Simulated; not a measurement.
## Run report: Ta₂W, phonon calculation

Ta₂W (Fmmm, 3 atoms in the cell), computed with DFT PBE, scalar-relativistic, plane waves, PAW.

The structure was made by a generator, so it may or may not be a known phase. The run did not end well. Figures and captions count atoms from 1; the log counts them from 0 in places.

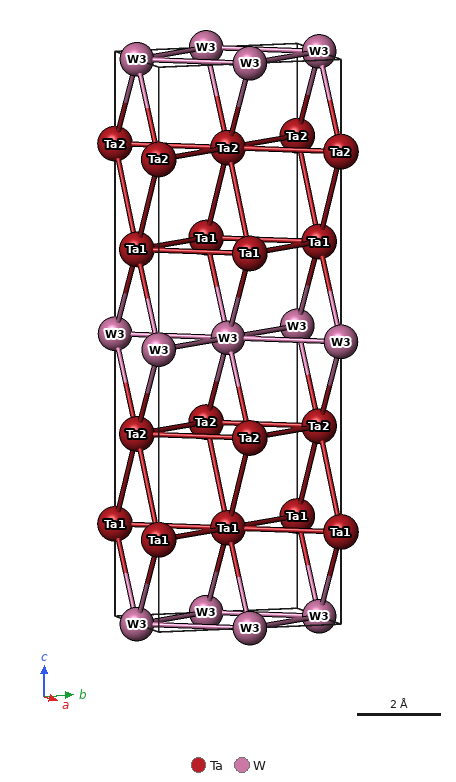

Figure 1. The structure (ball-and-stick view of the cell 4 times as large as that of the calculation, set on its symmetry axes, seen slightly off an axis; atoms are numbered from 1 in the order of the input).

Outcome

```tsv
quantity	value
outcome	ended with an error
space group (tolerance 0.01 Å)	Fmmm (69)
hardware	1 thread of Intel Xeon @ 2.70GHz, 189 GiB of memory available, shared host
wall time	4.1 min
peak memory	2.4 GiB
```

The run ended with an error: “memory limit exceeded: the `dfpt response` phase needs 3.94 GiB against the run's memory maximum of 2.50 GiB; largest carriers: scf state 1.12 GiB, retained responses 0.96 GiB, fixed right-hand sides 0.94 GiB, frozen projections 0.29 GiB, unmodelled-tail allowance 0.28 GiB …” Results for this metal are sensitive to the k-point mesh.

The input
```yaml
crystal:
  lattice:
    - [0.0, 2.3346779937, 6.8976073978]
    - [1.6278510198, 0.0, 6.8976073978]
    - [1.6278510198, 2.3346779937, 0.0]
  atoms:
    - { symbol: Ta, position: [0.1633458562, 0.1633458562, 0.8366541438] }
    - { symbol: Ta, position: [0.8366541438, 0.8366541438, 0.1633458562] }
    - { symbol: W, position: [0.5, 0.5, 0.5] }
basis:
  ecutwfc: 420
kpoints:
  mp_grid: { grid: [18, 18, 18] }
hamiltonian:
  xc: pbe
scf:
  occupations: { method: fermi_dirac, width: 0.15 }
output:
  eigenvalues: true
phonons:
  method: dfpt
  eigenvectors: true
```

Command:
```bash
dft run input.yaml --threads 1 --pin off --max-ram 2560MiB --backend cpu --events-out ev --progress --plain --runs-dir out
```

Output
```
Warning: crystal.symmetry: narrowed to the stabiliser of the run's FFT grids — unitary ops 8 → 2. A phonons.method: dfpt run fills in the rows of the dynamical matrix that it does not solve by its symmetry operations, which is exact only for operations that map its FFT grids onto themselves: filled in by any other, the frequencies could depend on the order in which like atoms are typed, or, by more than the grids' own error, on where the crystal sits among the grids' points. Excluded: 6 operations. The run can therefore solve more perturbations, solve them on more k-points, or both, and cost more. What has been solved is averaged at the end over the group as it would stand without this narrowing, so modes that an excluded operation of that group ties stay degenerate at the zone centre, at a listed wavevector and on phonons.qmesh. The frequencies solved at two wavevectors that only an excluded operation relates can part slightly; on phonons.qmesh the dispersion is of the mean of their matrices. The dense grid has 50×48×20 points. For the rotation: 6 operations, which mix axes that have unlike numbers of points; another cutoff seldom mends that. The grid is laid along the cell's vectors as typed: typing the cell on vectors that the crystal's rotations map onto one another may mend it. phonons.method: fd is no sure way round: it reduces its displacements by the same operations, its group is not narrowed and it draws no notice of that. dft run --dry-run shows the grid and draws this notice; the count of symmetry operations that it prints for the crystal is that of the run's own SCF. More: phonons.method in the input reference, under Limitations
band count auto-derived: 25 (N_el = 40.0; filled up to band 20; 24 by the electrons, moments and atoms)
Engine: dft, x86_64-unknown-linux-gnu
Pseudopotentials: kind: paw
Pseudopotential: Ta, paw, valence charge 13, recommended cutoff 420 eV (normal), Ta.paw
Pseudopotential: W, paw, valence charge 14, recommended cutoff 420 eV (normal), W.paw
Functional definition: PBE
  parameter kappa = 0.804
  parameter beta = 0.06672455060314922
  exchange = pbe_x(kappa = kappa, mu = beta*pi^2/3)
  correlation = pbe_c(beta = beta)
Crystal: 3 atoms, lattice volume = 52.429 Å³
Basis set: ecut = 420 eV, 1037 PW (Γ), exchange–correlation on 100×96×40 points (8 copies of the dense FFT grid, shifted against one another)
Bands: 25, of which v1, the nominal top of the filled ones, is band 20 counted from 1 (19 counted from 0)
Symmetry: 8 space group operations
k-points: 2920 of 5832 (irreducible under 1 space group operation, time reversal used)
Non-local potential: Ta, projectors of the file, l = 0: 3, l = 1: 2, l = 2: 2, l = 3: 1
Non-local potential: W, projectors of the file, l = 0: 3, l = 1: 2, l = 2: 2, l = 3: 1
PAW form: soft (Blöchl's): semilocal exchange-correlation on the pseudo side does not see the compensation charge
PAW one-centre angular grid: Ta, 590 points (default); XC on 64 Gauss nodes
PAW one-centre angular grid: W, 590 points (default); XC on 64 Gauss nodes
Initial density: superposition of atomic densities (neutral atoms: chi_scale 0, normalization atom), corrected by the library's trained network
Initial wavefunctions: pseudopotential atomic-orbital guess
Functional: x = pbe(κ = 0.804, μ = 0.2195149727645171), c = pbe(β = 0.06672455060314922)
SCF iter   1: F=—  HF=-30249.546084 eV  |F-HF|=—  |Δ(HF+E_count)|=         —  Δρ=5.27e-3  dr2=6.79e-2  ethr=1.77e-3  ⟨swp⟩=4.9  Hψ=297713  notcnv=0
preconditioner: auto → Kerker (q_TF=auto, 2.608 Å⁻¹)  [metal: Δε(μ)=0.001 eV  Ē_g=4.889 eV  σ=0.150 eV  W_gap=0.00  n_scr=12 (ndim 8)  ℏωp=20.5 eV  f_vac=0.000  D(μ)=2.82/eV (n_scr^D=28)]
SCF iter   2: F=—  HF=-30249.541202 eV  |F-HF|=—  |Δ(HF+E_count)|=   4.88e-3  Δρ=1.78e-3  dr2=3.18e-3  ethr=1.70e-4  ⟨swp⟩=1.0  Hψ=96362  notcnv=0
SCF iter   3: F=—  HF=-30249.540909 eV  |F-HF|=—  |Δ(HF+E_count)|=   2.92e-4  Δρ=8.34e-4  dr2=6.94e-4  ethr=7.95e-6  ⟨swp⟩=1.2  Hψ=74791  notcnv=0
SCF iter   4: F=—  HF=-30249.540808 eV  |F-HF|=—  |Δ(HF+E_count)|=   1.01e-4  Δρ=1.04e-4  dr2=6.89e-6  ethr=1.73e-6  ⟨swp⟩=2.1  Hψ=92392  notcnv=0
SCF iter   5: F=—  HF=-30249.540807 eV  |F-HF|=—  |Δ(HF+E_count)|=   1.38e-6  Δρ=3.11e-5  dr2=1.51e-6  ethr=1.72e-8  ⟨swp⟩=2.1  Hψ=102865  notcnv=0
SCF iter   6: F=—  HF=-30249.540807 eV  |F-HF|=—  |Δ(HF+E_count)|=   1.40e-7  Δρ=4.06e-6  dr2=8.23e-9  ethr=3.78e-9  ⟨swp⟩=1.9  Hψ=82119  notcnv=0
SCF iter   7: F=—  HF=-30249.540807 eV  |F-HF|=—  |Δ(HF+E_count)|=   3.14e-9  Δρ=7.15e-7  dr2=3.40e-10  ethr=2.06e-11  ⟨swp⟩=2.0  Hψ=124411  notcnv=0
SCF iter   8: F=-30249.540807 eV  HF=-30249.540807 eV  |F-HF|=7.28e-12  |Δ(HF+E_count)|=  3.64e-11  Δρ=1.09e-7  dr2=4.96e-12  ethr=1.00e-12  ⟨swp⟩=4.8  Hψ=358375  notcnv=0
the search or the solves at the SCF's close seem to have found levels that the self-consistency loop had missed (the run counts 1). By its estimate they hold under 1e-12 electrons; where the run keeps them, the occupations were computed again with them
SCF 1 converged in 8 iterations: F = -30249.540807 eV  dr2 = 4.96e-12
  greatest PAW one-centre occupation: 1.000 electrons in one spin orbital (limit 2), on the W atom at site 2 (counted from 0), in its partial waves of l = 0
```

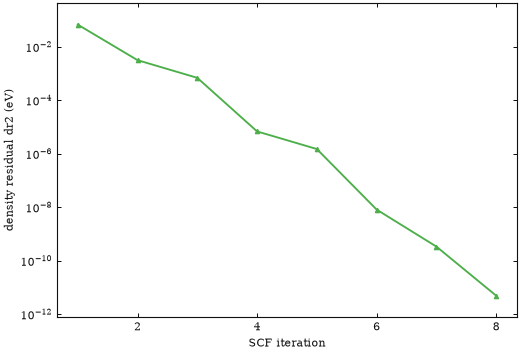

Figure 2. Convergence of the self-consistent field: density residual dr2 against the SCF iteration. The run ended after 8 iterations.

```
Step stopped at a memory limit. What follows is not a result of the run: it is the report of the last solve that finished, which converged after 8 SCF iterations.
Free energy (F): -30249.540807 eV
Harris-Foulkes:  -30249.540807 eV  (|F-HF|=7.28e-12)
Internal energy: -30249.331495 eV  (E = F + TS)
E sigma→0 (E₀):  -30249.436151 eV
Entropy (-TS):   -0.209312 eV (-69.771 meV/atom)
Fermi energy:    19.444143 eV
--- Per-component energies (eV) ---
  E_band       = -302.956428
  E_kinetic    = 1180.933990
  E_local      = -1752.650902  (includes V_loc(G=0)·N_el)
  E_nonlocal   = 30.659293
  E_hartree    = 617.864410
  E_xc         = -703.506736
  E_vxc        = -646.443376  (∫ρ·V_xc dr)
  E_paw        = -25355.921100  (= ΣΔE_a)
  E_vpaw       = -351.184446  (= ΣTr[D̂ρ^β])
  E_aug_tail   = 0.000224  (compensation charges beyond the density's cutoff)
  E_ewald      = -4266.710673
  E_smearing   = -0.209312  (= −TS)
  E_closure    = 0.000000  (closes the sum)
  Σ components = -30249.540807   (vs F -30249.540807, Δ=0.00e0)
--- Band table (eV; the first three rows and the last of 2920) ---
  k-point 0: bands = ["-53.9492", "-47.6361", "-47.5865", "-18.2517", "-17.9452", "-17.7911", "-14.5054", "-13.8966", "-13.8693", "-13.7013", "-13.6014", "-13.6012", "11.2104", "14.3096", "14.5782", "17.5492", "18.4509", "18.8780", "19.4895", "19.5505", "19.6050", "19.9642", "22.0131", "22.2429", "23.0119"]
  k-point 1: bands = ["-53.9480", "-47.6338", "-47.5850", "-18.2489", "-17.9566", "-17.8023", "-14.4973", "-13.9181", "-13.8631", "-13.7181", "-13.6168", "-13.6156", "11.3188", "14.3930", "14.6887", "17.5554", "18.4512", "18.7702", "19.3052", "19.5642", "19.6241", "19.9966", "21.9648", "22.2064", "22.9637"]
  k-point 2: bands = ["-53.9443", "-47.6273", "-47.5806", "-18.2407", "-17.9963", "-17.8274", "-14.4746", "-13.9706", "-13.8624", "-13.7814", "-13.6534", "-13.6403", "11.6358", "14.6259", "14.9974", "17.5545", "18.3997", "18.5251", "19.0038", "19.4548", "19.5827", "20.2166", "21.8647", "22.0699", "22.8517"]
  k-point 2919: bands = ["-53.9068", "-47.5483", "-47.5483", "-18.5516", "-18.1564", "-17.8980", "-14.6642", "-14.6316", "-14.0801", "-14.0492", "-13.7147", "-13.7040", "14.6509", "15.2998", "15.7813", "17.2706", "17.6450", "17.9139", "19.0821", "19.1645", "20.9220", "21.9599", "22.6223", "23.1035", "23.6646"]
End of that report.
Error: memory limit exceeded: the `dfpt response` phase needs 3.94 GiB against the run's memory maximum of 2.50 GiB; largest carriers: scf state 1.12 GiB, retained responses 0.96 GiB, fixed right-hand sides 0.94 GiB, frozen projections 0.29 GiB, unmodelled-tail allowance 0.28 GiB; wavefunction blocks cannot be spilled: a `phonons` calculation is not among those that spill (`scf`, `evaluate`, and `md` and `relax` at a fixed cell)
with nothing else changed it takes a maximum of at least 3.94 GiB, with nothing to spare, and 4.34 GiB leaves up to a tenth: --max-ram 4.34GiB where that set the maximum, else more of the term that did, and with no share typed, where 4.34 GiB is over 0.88 of the host's memory or its container's limit, a share of 0.88 or more that holds the maximum too (--max-ram-frac F), where one does; The budget is ten elevenths of this run's memory maximum, which was set by `override`, `--max-ram`. Only more of that lifts it, as far as the next of its terms, where there is one: `probe`, the memory found free on the host or within its container's limit (plus what this process already holds); `hard-limit-fraction`, `--max-ram-frac`'s share of the host's memory or its container's limit, at most the whole. Or run on fewer --threads (every phase holds memory for each worker), or reduce the deck (k-points, bands, cutoff, basis.xc_grid; a resume cannot: its deck is fixed); --dry-run prints the memory plan (there is none under scf.eigensolver.kind: dense, nor of a phonons: deck that is refused for the q-mesh of its integrals; under relax.cell it leaves out what runs after the relaxation; the manual's page Python interface lists what else it leaves out, under The engine at run.memory_plan())
```
